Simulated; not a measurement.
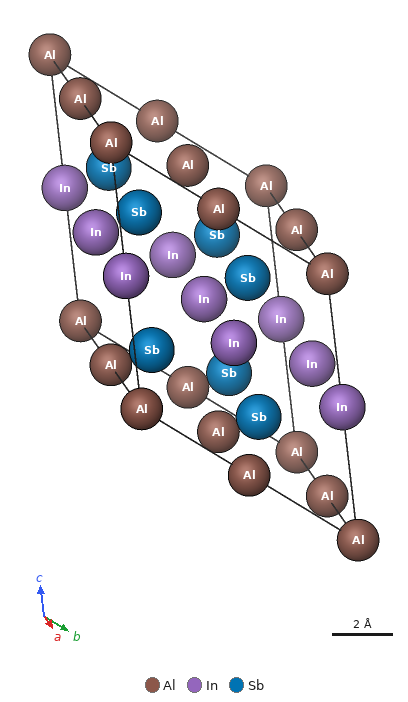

**Figure 1.** The starting structure (spheres-only view of the cell of the calculation, seen slightly off an axis). An atom can appear more than once, as a periodic image.

**Geometry relaxation of Al₄In₄Sb₇ (part 1 of 4)**

- system: Al₄In₄Sb₇ (P1, 15 atoms in the cell)
- method: DFT PBE, scalar-relativistic, plane waves, PAW, no spin polarisation

The structure was built on a prototype by a generator; it need not be a known phase. It belongs to a series of runs on one base structure; here: 1 of 8 Sb atoms taken out at random.

**The program's output**
```
Engine: dft, aarch64-unknown-linux-gnu
Pseudopotentials: kind: paw
Pseudopotential: Al, paw, valence charge 3, recommended cutoff 420 eV (normal), Al.paw
Pseudopotential: In, paw, valence charge 13, recommended cutoff 420 eV (normal), In.paw
Pseudopotential: Sb, paw, valence charge 15, recommended cutoff 420 eV (normal), Sb.paw
Functional definition: PBE
  parameter kappa = 0.804
  parameter beta = 0.06672455060314922
  exchange = pbe_x(kappa = kappa, mu = beta*pi^2/3)
  correlation = pbe_c(beta = beta)
Crystal: 15 atoms, lattice volume = 529.797 Å³
Basis set: ecut = 420 eV, 10417 PW (Γ), exchange–correlation on 128×128×128 points (8 copies of the dense FFT grid, shifted against one another)
Bands: 102, of which v1, the nominal top of the filled ones, is band 85 counted from 1 (84 counted from 0)
Symmetry: 1 space group operations
k-points: 4 of 8 (time reversal used)
Non-local potential: Al, projectors of the file, l = 0: 2, l = 1: 2, l = 2: 1
Non-local potential: In, projectors of the file, l = 0: 2, l = 1: 2, l = 2: 2, l = 3: 2
Non-local potential: Sb, projectors of the file, l = 0: 2, l = 1: 2, l = 2: 2, l = 3: 2
PAW form: soft (Blöchl's): semilocal exchange-correlation on the pseudo side does not see the compensation charge
PAW one-centre angular grid: Al, 110 points (default); XC on 64 Gauss nodes
PAW one-centre angular grid: In, 590 points (default); XC on 64 Gauss nodes
PAW one-centre angular grid: Sb, 590 points (default); XC on 64 Gauss nodes
Initial density: superposition of atomic densities (neutral atoms: chi_scale 0, normalization atom), corrected by the library's trained network
Initial wavefunctions: pseudopotential atomic-orbital guess
Functional: x = pbe(κ = 0.804, μ = 0.2195149727645171), c = pbe(β = 0.06672455060314922)
SCF iter   1: F=—  HF=-69932.538371 eV  |F-HF|=—  |Δ(HF+E_count)|=         —  Δρ=2.63e-3  dr2=9.69e-2  ethr=1.77e-3  ⟨swp⟩=7.5  Hψ=1673  notcnv=0
preconditioner: auto → LDOS  [metal: Δε(μ)=0.020 eV  Ē_g=10.986 eV  σ=0.100 eV  W_gap=0.11  n_scr=112 (ndim 8)  ℏωp=16.1 eV  f_vac=0.060  D(μ)=5.59/eV (n_scr^D=14)  β→1.0]
SCF iter   2: F=—  HF=-69932.520995 eV  |F-HF|=—  |Δ(HF+E_count)|=   1.74e-2  Δρ=1.47e-3  dr2=3.33e-2  ethr=5.73e-5  ⟨swp⟩=2.0  Hψ=701  notcnv=0  defer=29
SCF iter   3: F=—  HF=-69932.518098 eV  |F-HF|=—  |Δ(HF+E_count)|=   2.90e-3  Δρ=1.06e-3  dr2=2.29e-2  ethr=1.97e-5  ⟨swp⟩=2.0  Hψ=595  notcnv=0  defer=29
SCF iter   4: F=—  HF=-69932.512748 eV  |F-HF|=—  |Δ(HF+E_count)|=   5.35e-3  Δρ=4.34e-4  dr2=3.02e-3  ethr=1.36e-5  ⟨swp⟩=2.0  Hψ=482  notcnv=0  defer=29
SCF iter   5: F=—  HF=-69932.512060 eV  |F-HF|=—  |Δ(HF+E_count)|=   6.88e-4  Δρ=1.77e-4  dr2=6.79e-4  ethr=1.78e-6  ⟨swp⟩=2.0  Hψ=575  notcnv=0  defer=29
SCF iter   6: F=—  HF=-69932.511908 eV  |F-HF|=—  |Δ(HF+E_count)|=   1.52e-4  Δρ=6.24e-5  dr2=8.17e-5  ethr=4.02e-7  ⟨swp⟩=3.0  Hψ=737  notcnv=0  defer=29
SCF iter   7: F=—  HF=-69932.511655 eV  |F-HF|=—  |Δ(HF+E_count)|=   2.52e-4  Δρ=3.51e-5  dr2=2.24e-5  ethr=4.84e-8  ⟨swp⟩=2.0  Hψ=739  notcnv=0  defer=12
SCF iter   8: F=—  HF=-69932.511652 eV  |F-HF|=—  |Δ(HF+E_count)|=   3.56e-6  Δρ=1.35e-5  dr2=2.84e-6  ethr=1.33e-8  ⟨swp⟩=2.0  Hψ=687  notcnv=0  defer=12
SCF iter   9: F=—  HF=-69932.511652 eV  |F-HF|=—  |Δ(HF+E_count)|=   1.59e-7  Δρ=5.94e-6  dr2=5.46e-7  ethr=1.68e-9  ⟨swp⟩=2.0  Hψ=623  notcnv=0  defer=12
SCF iter  10: F=—  HF=-69932.511652 eV  |F-HF|=—  |Δ(HF+E_count)|=   3.51e-8  Δρ=2.75e-6  dr2=1.05e-7  ethr=3.23e-10  ⟨swp⟩=2.0  Hψ=571  notcnv=0  defer=12
SCF iter  11: F=-69932.511652 eV  HF=-69932.511652 eV  |F-HF|=1.30e-8  |Δ(HF+E_count)|=   2.79e-8  Δρ=1.29e-6  dr2=2.50e-8  ethr=5.92e-11  ⟨swp⟩=11.5  Hψ=1728  notcnv=0
SCF 1 converged in 11 iterations: F = -69932.511652 eV  dr2 = 2.50e-8
  greatest PAW one-centre occupation: 0.995 electrons in one spin orbital (limit 2), on the Sb atom at site 9 (counted from 0), in its partial waves of l = 2
relax step   1: F+E_penalty+E_count = -69932.51165210 eV  Δ(F+E_penalty+E_count) = +0.000e0 eV  max|allowed force component| = 5.431e-1 eV/Å  Δτ_max = 0.0000 Å  P = -0.311 GPa  Ω = 529.797 Å³  (11 SCF iters, dr2 threshold 1.00e-7 eV, accepted)
Crystal: 15 atoms, lattice volume = 518.635 Å³
Basis set: ecut = 420 eV, 10093 PW (Γ), exchange–correlation on 128×128×128 points (8 copies of the dense FFT grid, shifted against one another)
Initial density: handed on by an earlier stage of this run
Initial wavefunctions: those handed on with the density
iter 1 solved again at ethr=6.18e-5 eV; its pass at ethr=3.10e-3 eV (dr2=1.04e-1 eV) is discarded
SCF iter   1: F=—  HF=-69932.750060 eV  |F-HF|=—  |Δ(HF+E_count)|=         —  Δρ=4.21e-3  dr2=1.05e-1  ethr=6.18e-5  ⟨swp⟩=1.0  Hψ=2316  notcnv=0
preconditioner: auto → LDOS  [metal: Δε(μ)=0.004 eV  Ē_g=11.012 eV  σ=0.100 eV  W_gap=0.02  n_scr=112 (ndim 8)  ℏωp=16.2 eV  f_vac=0.035  D(μ)=5.64/eV (n_scr^D=24)  β→1.0]
SCF iter   2: F=—  HF=-69932.751086 eV  |F-HF|=—  |Δ(HF+E_count)|=   1.03e-3  Δρ=2.77e-3  dr2=1.10e-1  ethr=6.18e-5  ⟨swp⟩=2.8  Hψ=813  notcnv=0
SCF iter   3: F=—  HF=-69932.724196 eV  |F-HF|=—  |Δ(HF+E_count)|=   2.69e-2  Δρ=6.98e-4  dr2=9.30e-3  ethr=6.18e-5  ⟨swp⟩=2.0  Hψ=643  notcnv=0
SCF iter   4: F=—  HF=-69932.722801 eV  |F-HF|=—  |Δ(HF+E_count)|=   1.39e-3  Δρ=4.06e-4  dr2=2.65e-3  ethr=5.50e-6  ⟨swp⟩=2.0  Hψ=607  notcnv=0
SCF iter   5: F=—  HF=-69932.722235 eV  |F-HF|=—  |Δ(HF+E_count)|=   5.66e-4  Δρ=1.74e-4  dr2=6.32e-4  ethr=1.57e-6  ⟨swp⟩=2.0  Hψ=607  notcnv=0
SCF iter   6: F=—  HF=-69932.721868 eV  |F-HF|=—  |Δ(HF+E_count)|=   3.67e-4  Δρ=8.91e-5  dr2=1.26e-4  ethr=3.74e-7  ⟨swp⟩=3.0  Hψ=663  notcnv=0
SCF iter   7: F=—  HF=-69932.721841 eV  |F-HF|=—  |Δ(HF+E_count)|=   2.68e-5  Δρ=2.88e-5  dr2=1.12e-5  ethr=7.44e-8  ⟨swp⟩=2.0  Hψ=571  notcnv=0
SCF iter   8: F=—  HF=-69932.721842 eV  |F-HF|=—  |Δ(HF+E_count)|=   1.55e-6  Δρ=1.56e-5  dr2=4.13e-6  ethr=6.65e-9  ⟨swp⟩=2.0  Hψ=695  notcnv=0
SCF iter   9: F=-69932.721842 eV  HF=-69932.721842 eV  |F-HF|=9.17e-10  |Δ(HF+E_count)|=   1.46e-7  Δρ=5.80e-6  dr2=3.26e-7  ethr=8.88e-10  ⟨swp⟩=5.8  Hψ=1878  notcnv=0
SCF 2 converged in 9 iterations: F = -69932.721842 eV  dr2 = 3.26e-7
relax step   2: F+E_penalty+E_count = -69932.72184230 eV  Δ(F+E_penalty+E_count) = -2.102e-1 eV  max|allowed force component| = 3.044e-1 eV/Å  Δτ_max = 0.1949 Å  P = -0.184 GPa  Ω = 518.635 Å³  energy of the carried Pulay correction = +2.004e-3 eV  (9 SCF iters, dr2 threshold 1.50e-6 eV, accepted)
[... from here on the SCF iterations and repeated set-up lines of each step are left out, up to the last step ...]
SCF 3 converged in 9 iterations: F = -69932.816969 eV  dr2 = 1.78e-7
relax step   3: F+E_penalty+E_count = -69932.81696925 eV  Δ(F+E_penalty+E_count) = -9.513e-2 eV  max|allowed force component| = 1.476e-1 eV/Å  Δτ_max = 0.1428 Å  P = -0.010 GPa  Ω = 512.145 Å³  energy of the carried Pulay correction = +3.189e-3 eV  (9 SCF iters, dr2 threshold 1.50e-6 eV, accepted)
SCF 4 converged in 9 iterations: F = -69932.896229 eV  dr2 = 1.87e-7
relax step   4: F+E_penalty+E_count = -69932.89622924 eV  Δ(F+E_penalty+E_count) = -7.926e-2 eV  max|allowed force component| = 1.811e-1 eV/Å  Δτ_max = 0.1743 Å  P = +0.156 GPa  Ω = 508.350 Å³  energy of the carried Pulay correction = +3.889e-3 eV  (9 SCF iters, dr2 threshold 1.36e-6 eV, accepted)
SCF 5 converged in 9 iterations: F = -69932.956308 eV  dr2 = 3.16e-7
relax step   5: F+E_penalty+E_count = -69932.95630791 eV  Δ(F+E_penalty+E_count) = -6.008e-2 eV  max|allowed force component| = 1.278e-1 eV/Å  Δτ_max = 0.1902 Å  P = +0.075 GPa  Ω = 509.426 Å³  energy of the carried Pulay correction = +3.690e-3 eV  (9 SCF iters, dr2 threshold 1.50e-6 eV, accepted)
SCF 6 converged in 9 iterations: F = -69932.981782 eV  dr2 = 6.75e-7
relax step   6: F+E_penalty+E_count = -69932.98178164 eV  Δ(F+E_penalty+E_count) = -2.547e-2 eV  max|allowed force component| = 1.111e-1 eV/Å  Δτ_max = 0.1949 Å  P = -0.059 GPa  Ω = 514.148 Å³  energy of the carried Pulay correction = +2.822e-3 eV  (9 SCF iters, dr2 threshold 1.02e-6 eV, accepted)
SCF 7 converged in 7 iterations: F = -69932.986705 eV  dr2 = 7.32e-7
relax step   7: F+E_penalty+E_count = -69932.98670468 eV  Δ(F+E_penalty+E_count) = -4.923e-3 eV  max|allowed force component| = 7.699e-2 eV/Å  Δτ_max = 0.0274 Å  P = +0.029 GPa  Ω = 512.292 Å³  energy of the carried Pulay correction = +3.162e-3 eV  (7 SCF iters, dr2 threshold 7.72e-7 eV, accepted)
SCF 8 converged in 7 iterations: F = -69932.987549 eV  dr2 = 1.40e-7
relax step   8: F+E_penalty+E_count = -69932.98754939 eV  Δ(F+E_penalty+E_count) = -8.447e-4 eV  max|allowed force component| = 1.929e-2 eV/Å  Δτ_max = 0.0215 Å  P = +0.001 GPa  Ω = 512.764 Å³  energy of the carried Pulay correction = +3.075e-3 eV  (7 SCF iters, dr2 threshold 3.70e-7 eV, accepted)
SCF 9 converged in 9 iterations: F = -69932.988238 eV  dr2 = 3.75e-9
relax step   9: F+E_penalty+E_count = -69932.98823822 eV  Δ(F+E_penalty+E_count) = -6.888e-4 eV  max|allowed force component| = 1.521e-2 eV/Å  Δτ_max = 0.0130 Å  P = +0.000 GPa  Ω = 512.705 Å³  energy of the carried Pulay correction = +3.086e-3 eV  (9 SCF iters, accepted)
SCF 10 converged in 9 iterations: F = -69932.988854 eV  dr2 = 3.36e-9
relax step  10: F+E_penalty+E_count = -69932.98885377 eV  Δ(F+E_penalty+E_count) = -6.156e-4 eV  max|allowed force component| = 1.449e-2 eV/Å  Δτ_max = 0.0212 Å  P = -0.005 GPa  Ω = 512.529 Å³  energy of the carried Pulay correction = +3.119e-3 eV  (9 SCF iters, accepted)
SCF 11 converged in 10 iterations: F = -69932.992992 eV  dr2 = 2.47e-9
relax step  11: F+E_penalty+E_count = -69932.99299247 eV  Δ(F+E_penalty+E_count) = -4.139e-3 eV  max|allowed force component| = 6.973e-2 eV/Å  Δτ_max = 0.1924 Å  P = -0.103 GPa  Ω = 511.391 Å³  energy of the carried Pulay correction = +3.328e-3 eV  (10 SCF iters, accepted)
SCF 12 converged in 7 iterations: F = -69932.993427 eV  dr2 = 8.43e-8
relax step  12: F+E_penalty+E_count = -69932.99342661 eV  Δ(F+E_penalty+E_count) = -4.341e-4 eV  max|allowed force component| = 1.132e-1 eV/Å  Δτ_max = 0.1944 Å  P = -0.233 GPa  Ω = 509.963 Å³  energy of the carried Pulay correction = +3.591e-3 eV  (7 SCF iters, dr2 threshold 3.04e-7 eV, accepted)
SCF 13 converged in 5 iterations: F = -69933.006170 eV  dr2 = 5.07e-7
relax step  13: F+E_penalty+E_count = -69933.00616951 eV  Δ(F+E_penalty+E_count) = -1.274e-2 eV  max|allowed force component| = 9.046e-2 eV/Å  Δτ_max = 0.0396 Å  P = -0.131 GPa  Ω = 509.713 Å³  energy of the carried Pulay correction = +3.637e-3 eV  (5 SCF iters, dr2 threshold 8.00e-7 eV, accepted)
SCF 14 converged in 6 iterations: F = -69933.012732 eV  dr2 = 2.26e-7
relax step  14: F+E_penalty+E_count = -69933.01273187 eV  Δ(F+E_penalty+E_count) = -6.562e-3 eV  max|allowed force component| = 9.513e-2 eV/Å  Δτ_max = 0.1010 Å  P = +0.020 GPa  Ω = 507.378 Å³  energy of the carried Pulay correction = +4.069e-3 eV  (6 SCF iters, dr2 threshold 5.11e-7 eV, accepted)
SCF 15 converged in 6 iterations: F = -69933.018608 eV  dr2 = 7.60e-8
relax step  15: F+E_penalty+E_count = -69933.01860792 eV  Δ(F+E_penalty+E_count) = -5.876e-3 eV  max|allowed force component| = 6.404e-2 eV/Å  Δτ_max = 0.0848 Å  P = -0.018 GPa  Ω = 506.828 Å³  energy of the carried Pulay correction = +4.171e-3 eV  (6 SCF iters, dr2 threshold 5.66e-7 eV, accepted)
SCF 16 converged in 6 iterations: F = -69933.019815 eV  dr2 = 4.03e-8
relax step  16: F+E_penalty+E_count = -69933.01981493 eV  Δ(F+E_penalty+E_count) = -1.207e-3 eV  max|allowed force component| = 4.234e-2 eV/Å  Δτ_max = 0.0510 Å  P = +0.022 GPa  Ω = 507.339 Å³  energy of the carried Pulay correction = +4.076e-3 eV  (6 SCF iters, dr2 threshold 2.56e-7 eV, accepted)
SCF 17 converged in 7 iterations: F = -69933.018235 eV  dr2 = 2.14e-8
relax step  17: F+E_penalty+E_count = -69933.01823507 eV  Δ(F+E_penalty+E_count) = +1.580e-3 eV  max|allowed force component| = 8.857e-2 eV/Å  Δτ_max = 0.1025 Å  P = +0.028 GPa  Ω = 505.463 Å³  energy of the carried Pulay correction = +4.425e-3 eV  (7 SCF iters, dr2 threshold 1.12e-7 eV, rejected (line search))
SCF 18 converged in 8 iterations: F = -69933.023991 eV  dr2 = 1.59e-9
relax step  18: F+E_penalty+E_count = -69933.02399057 eV  Δ(F+E_penalty+E_count) = -4.176e-3 eV  max|allowed force component| = 4.957e-2 eV/Å  Δτ_max = 0.0507 Å  P = +0.027 GPa  Ω = 506.719 Å³  energy of the carried Pulay correction = +4.191e-3 eV  (8 SCF iters, accepted)
SCF 19 converged in 6 iterations: F = -69933.032577 eV  dr2 = 1.15e-7
relax step  19: F+E_penalty+E_count = -69933.03257650 eV  Δ(F+E_penalty+E_count) = -8.586e-3 eV  max|allowed force component| = 5.821e-2 eV/Å  Δτ_max = 0.0987 Å  P = +0.024 GPa  Ω = 506.539 Å³  energy of the carried Pulay correction = +4.225e-3 eV  (6 SCF iters, dr2 threshold 1.54e-7 eV, accepted)
SCF 20 converged in 6 iterations: F = -69933.049010 eV  dr2 = 2.11e-7
relax step  20: F+E_penalty+E_count = -69933.04901023 eV  Δ(F+E_penalty+E_count) = -1.643e-2 eV  max|allowed force component| = 7.961e-2 eV/Å  Δτ_max = 0.1473 Å  P = +0.021 GPa  Ω = 506.225 Å³  energy of the carried Pulay correction = +4.283e-3 eV  (6 SCF iters, dr2 threshold 2.12e-7 eV, accepted)
SCF 21 converged in 6 iterations: F = -69933.068149 eV  dr2 = 3.31e-7
relax step  21: F+E_penalty+E_count = -69933.06814899 eV  Δ(F+E_penalty+E_count) = -1.914e-2 eV  max|allowed force component| = 9.416e-2 eV/Å  Δτ_max = 0.1918 Å  P = +0.003 GPa  Ω = 505.690 Å³  energy of the carried Pulay correction = +4.382e-3 eV  (6 SCF iters, dr2 threshold 3.96e-7 eV, accepted)
SCF 22 converged in 6 iterations: F = -69933.090144 eV  dr2 = 2.61e-7
relax step  22: F+E_penalty+E_count = -69933.09014448 eV  Δ(F+E_penalty+E_count) = -2.200e-2 eV  max|allowed force component| = 8.487e-2 eV/Å  Δτ_max = 0.1934 Å  P = +0.026 GPa  Ω = 507.035 Å³  energy of the carried Pulay correction = +4.132e-3 eV  (6 SCF iters, dr2 threshold 5.54e-7 eV, accepted)
SCF 23 converged in 6 iterations: F = -69933.098198 eV  dr2 = 2.53e-7
relax step  23: F+E_penalty+E_count = -69933.09819793 eV  Δ(F+E_penalty+E_count) = -8.053e-3 eV  max|allowed force component| = 8.302e-2 eV/Å  Δτ_max = 0.1705 Å  P = -0.029 GPa  Ω = 509.919 Å³  energy of the carried Pulay correction = +3.599e-3 eV  (6 SCF iters, dr2 threshold 4.50e-7 eV, accepted)
SCF 24 converged in 6 iterations: F = -69933.099334 eV  dr2 = 2.30e-7
relax step  24: F+E_penalty+E_count = -69933.09933416 eV  Δ(F+E_penalty+E_count) = -1.136e-3 eV  max|allowed force component| = 7.840e-2 eV/Å  Δτ_max = 0.1320 Å  P = -0.044 GPa  Ω = 510.904 Å³  energy of the carried Pulay correction = +3.417e-3 eV  (6 SCF iters, dr2 threshold 4.31e-7 eV, accepted)
SCF 25 converged in 6 iterations: F = -69933.103947 eV  dr2 = 3.76e-8
relax step  25: F+E_penalty+E_count = -69933.10394713 eV  Δ(F+E_penalty+E_count) = -4.613e-3 eV  max|allowed force component| = 2.606e-2 eV/Å  Δτ_max = 0.0718 Å  P = +0.002 GPa  Ω = 510.130 Å³  energy of the carried Pulay correction = +3.560e-3 eV  (6 SCF iters, dr2 threshold 3.84e-7 eV, accepted)
Basis set: ecut = 420 eV, 9957 PW (Γ), exchange–correlation on 128×120×120 points (8 copies of the dense FFT grid, shifted against one another)
Initial wavefunctions: pseudopotential atomic-orbital guess (no wavefunctions were taken with the density)
iter 1 solved again at ethr=6.17e-7 eV; its pass at ethr=3.10e-3 eV (dr2=1.04e-3 eV) is discarded
SCF iter   1: F=—  HF=-69933.101046 eV  |F-HF|=—  |Δ(HF+E_count)|=         —  Δρ=5.02e-5  dr2=1.93e-6  ethr=6.17e-7  ⟨swp⟩=3.2  Hψ=2683  notcnv=0
eigensolver tolerance schedule: the retry pair's looser diagonalisation over-reported the residual by 539.24 of it (diagonalisation noise at 0.12 of the residual, at the tolerance the schedule requests for it); recorded, not acted on — ethr = c·dr2/N_el stays at c = 1.0e-1
SCF iter   2: F=—  HF=-69933.100785 eV  |F-HF|=—  |Δ(HF+E_count)|=   2.61e-4  Δρ=2.53e-5  dr2=4.86e-7  ethr=1.14e-9  ⟨swp⟩=2.5  Hψ=608  notcnv=0
SCF iter   3: F=—  HF=-69933.100787 eV  |F-HF|=—  |Δ(HF+E_count)|=   1.95e-6  Δρ=3.97e-6  dr2=1.72e-8  ethr=2.87e-10  ⟨swp⟩=2.0  Hψ=602  notcnv=0
SCF iter   4: F=-69933.100787 eV  HF=-69933.100787 eV  |F-HF|=1.19e-9  |Δ(HF+E_count)|=   5.42e-8  Δρ=4.40e-7  dr2=1.16e-9  ethr=3.20e-12  ⟨swp⟩=9.2  Hψ=1804  notcnv=0
SCF 26 converged in 4 iterations: F = -69933.100787 eV  dr2 = 1.16e-9
relax step  26: F+E_penalty+E_count = -69933.10078721 eV  Δ(F+E_penalty+E_count) = +3.160e-3 eV  max|allowed force component| = 2.604e-2 eV/Å  Δτ_max = 0.0000 Å  P = +0.000 GPa  Ω = 510.130 Å³  stress off target by 4.03e-2 GPa  SCF on the basis re-selected at this cell (its energy is not comparable with the rows above)  (4 SCF iters)
```

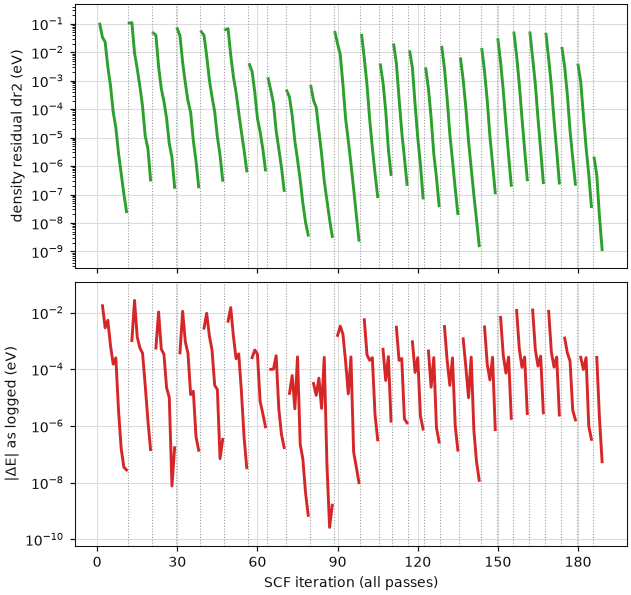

**Figure 2.** Convergence of the self-consistent field: density residual dr2 and size of the energy change against the SCF iteration. The dotted lines part the SCF passes of the relaxation: geometry steps, rejected trials and re-solves on a re-selected basis. The 26 passes take 4 to 11 iterations each, 189 in all.

Time and hardware: the PBE cell relaxation behind this (15 atoms in its input) needed 4.7 min of wall time on 4 threads of Arm Neoverse V2, with a peak memory of 1.4 GiB. The command was `dft run input.yaml --threads 4 --pin off --max-ram 9216MiB --backend cpu --events-out ev --progress --plain --runs-dir out`. The host was shared, and the program was a development build.
